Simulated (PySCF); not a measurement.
Single-point calculation of C3H7F3OSi

System: C3H7F3OSi, SMILES C[SiH2]OCC(F)(F)F.
Method: BLYP/pcseg-1 single-point energy, gas phase (PySCF 2.14.0).

The geometry comes from this level: GFN1-xTB.

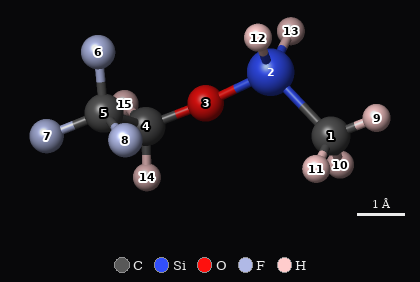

**Figure 1.** The structure (ball-and-stick view, seen on its broad side; atoms are numbered from 1 in the order of the input). Bond lengths as drawn: C–C 1.53 Å, C–F 1.33 to 1.34 Å, C–H 1.10 Å, C–O 1.39 Å, C–Si 1.90 Å, H–Si 1.45 Å and O–Si 1.62 Å.

## Input file
```
{"job": {"xc": "BLYP", "basis": "pcseg-1", "kind": "sp"}, "charge": 0, "multiplicity": 1}
C      2.596164    -0.127746    -0.492123
Si     1.098824     1.041102    -0.377209
O     -0.248431     0.252495    -0.804354
C     -1.466478    -0.398029    -0.951665
C     -2.190459    -0.463658     0.394838
F     -2.452279     0.748423     0.882994
F     -3.359706    -1.100270     0.235711
F     -1.487178    -1.131094     1.309474
H      3.546592     0.354416    -0.240549
H      2.727681    -0.546501    -1.497621
H      2.508902    -0.989993     0.180522
H      0.928675     1.520063     0.978876
H      1.232694     2.138531    -1.313449
H     -1.322310    -1.428077    -1.302754
H     -2.117107     0.138328    -1.654517
```

The first line tells a small driver script what to run in PySCF; the rest is the geometry in Å.

Command:
```bash
OMP_NUM_THREADS=1 python <driver script> task.json out
```

## Output
```
coarse grid: 13568 points
cycle   1  E = -782.2705305263  dE =  1.013e+00  |g| = 1.119e+00  |ddm| = 3.825e+00
cycle   2  E = -781.5475733821  dE =  7.230e-01  |g| = 2.277e+00  |ddm| = 2.866e+00
cycle   3  E = -782.4939123438  dE = -9.463e-01  |g| = 2.200e-01  |ddm| = 2.225e+00
cycle   4  E = -782.5018733248  dE = -7.961e-03  |g| = 1.182e-01  |ddm| = 2.978e-01
cycle   5  E = -782.5045805071  dE = -2.707e-03  |g| = 2.289e-02  |ddm| = 1.049e-01
cycle   6  E = -782.5046723444  dE = -9.184e-05  |g| = 9.597e-03  |ddm| = 2.492e-02
cycle   7  E = -782.5046935193  dE = -2.117e-05  |g| = 1.357e-03  |ddm| = 1.001e-02
cycle   8  E = -782.5046939149  dE = -3.956e-07  |g| = 4.816e-04  |ddm| = 1.845e-03
final grid: 129176 points
cycle   9  E = -782.6057703242  dE = -3.111e-05  |g| = 1.115e-02  |ddm| = 2.406e-02
cycle  10  E = -782.6057172322  dE =  5.309e-05  |g| = 2.026e-02  |ddm| = 2.165e-02
cycle  11  E = -782.6057941714  dE = -7.694e-05  |g| = 1.536e-03  |ddm| = 1.417e-02
cycle  12  E = -782.6057946957  dE = -5.243e-07  |g| = 3.993e-04  |ddm| = 2.037e-03
cycle  13  E = -782.6057947259  dE = -3.023e-08  |g| = 1.085e-04  |ddm| = 4.277e-04
cycle  14  E = -782.6057947281  dE = -2.180e-09  |g| = 3.086e-05  |ddm| = 1.007e-04
cycle  15  E = -782.6057947283  dE = -2.028e-10  |g| = 7.856e-06  |ddm| = 3.692e-05
```

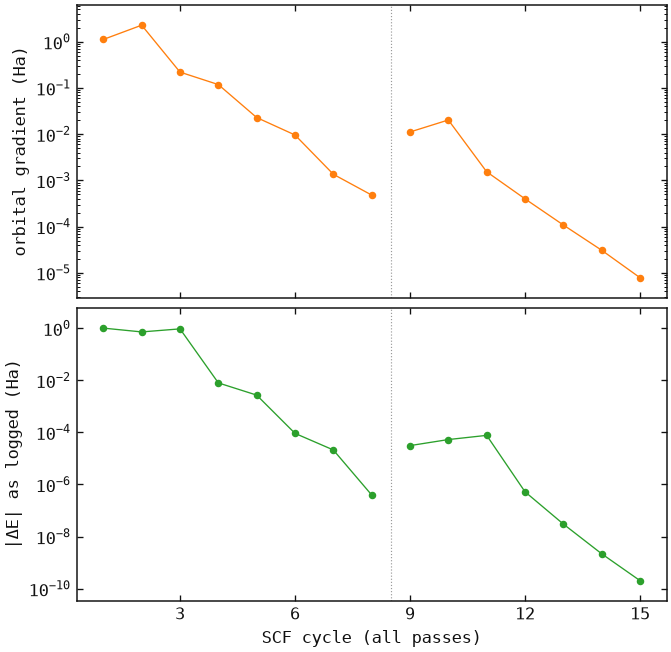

**Figure 2.** Convergence of the self-consistent field: orbital gradient and size of the energy change against the SCF cycle. The dotted line marks the change from a coarse to the final integration grid. The first 8 cycles use a coarse grid, the final grid takes over at cycle 9, and the field converges after 15 cycles in all.

```
converged SCF energy = -782.6057947283
```

## Summary

- outcome: converged
- total energy: −782.605795 hartree
- HOMO: −6.66 eV
- LUMO: 0.09 eV
- dipole moment: 1.76 D
- hardware: 1 CPU thread, shared host
- wall time: 17 s
- peak memory: 0.5 GiB

Hardware used: one thread of Arm Neoverse V1. The machine was shared with other jobs.
